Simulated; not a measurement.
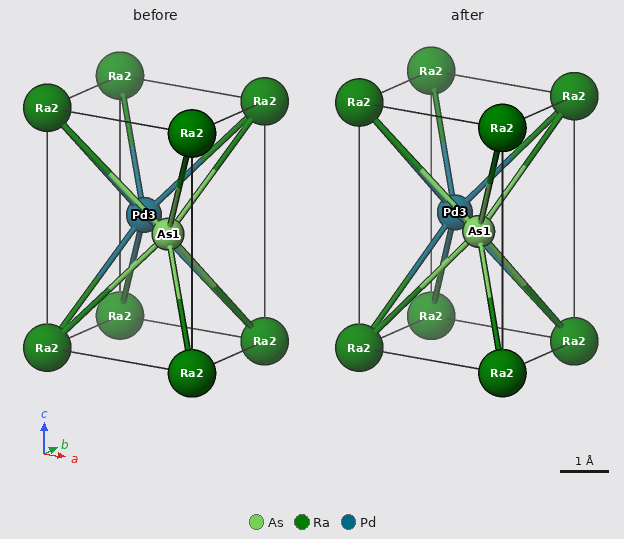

The structure of solid RaAsPd (built on the BaAsPd-type type) (coarse preliminary run) before (left) and after (right) a relaxation, at one scale.

The picture is a ball-and-stick view of the cell of the calculation, seen slightly off an axis.

The calculation used an electronic-structure code, DFT PBE, scalar-relativistic, plane waves, PAW.

Input file:
```yaml
crystal:
  lattice:
    - [4.6679319224, -1.0e-10, 0.0]
    - [-2.3339659611, 4.0425476279, 0.0]
    - [0.0, 0.0, 5.1214124785]
  atoms:
    - { symbol: As, position: [0.6666666667, 0.3333333333, 0.5] }
    - { symbol: Ra, position: [0.0, 0.0, 0.0] }
    - { symbol: Pd, position: [0.3333333333, 0.6666666667, 0.5] }
basis:
  ecutwfc: 600
  ecutrho_ratio: 5
kpoints:
  mp_grid: { grid: [6, 6, 4] }
hamiltonian:
  xc: pbe
scf:
  occupations: { method: gaussian, width: 0.05 }
output:
  forces: true
  stress: true
  eigenvalues: true
relax:
  f_tol: 0.04
  max_steps: 40
  cell: { stress_tol: 0.4, fix: [volume] }
```

Question: Describe what moved and what it gained.

Answer: The atoms keep their places relative to the cell (all moves are under 0.005 Å). The drawn cell changes at constant volume: a = b 4.668 → 4.617 Å (−1.1 %), c 5.121 → 5.234 Å (+2.2 %). Some distances before and after: As1–Pd3 2.695 → 2.666 Å, Ra2–Pd3 3.718 → 3.736 Å, As1–Ra2 3.718 → 3.736 Å. The space group stays P-6m2 (No. 187). The energy falls by 16.7 meV per cell of the calculation in 1 accepted move (2 points after the start). All forces vanish by symmetry, so only the cell relaxes. Pressure: −5.57 GPa at the start and −5.45 GPa at the end. The SCF was repeated once at an unchanged geometry on a basis and grid sized afresh for the cell, which shifted the energy by less than 0.05 meV per cell of the calculation at most. The run took about 50 core-seconds on a shared host.
